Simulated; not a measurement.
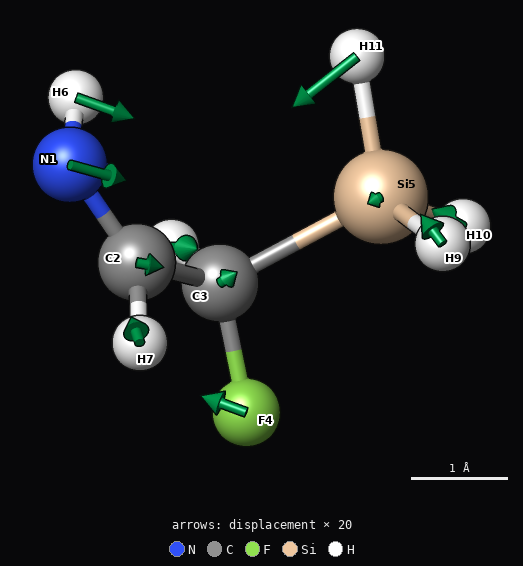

This is a relaxation of C$_{2}$H$_{6}$FNSi. The starting structure is drawn; green arrows show the displacements, magnified 20 times. The two geometries are superimposed by the best rigid fit.

Style: ball-and-stick. Shown at a tilt.

The start comes from PBE-D4/def2-SVP.

Theory: RKS PBE0-D4/def2-TZVP. (force threshold 0.005 eV/Å; at most 150 steps)

**What happened in the run?**

Over 6 geometry steps the energy falls by 4.83 kJ/mol. The largest force component goes from 0.89 to 0.0034 eV/Å. An H atom moves most after the best rigid fit: 0.045 Å. Largest moves by element: H 0.045 Å, N 0.037 Å, F 0.027 Å, C 0.015 Å, Si 0.009 Å. Some distances before and after: C–H 1.115 → 1.094 Å, C–Si 1.933 → 1.913 Å, H–Si 1.504 → 1.485 Å, H–N 1.040 → 1.023 Å. Cost: 20 s on 4 threads of Arm Neoverse V2 (shared host).
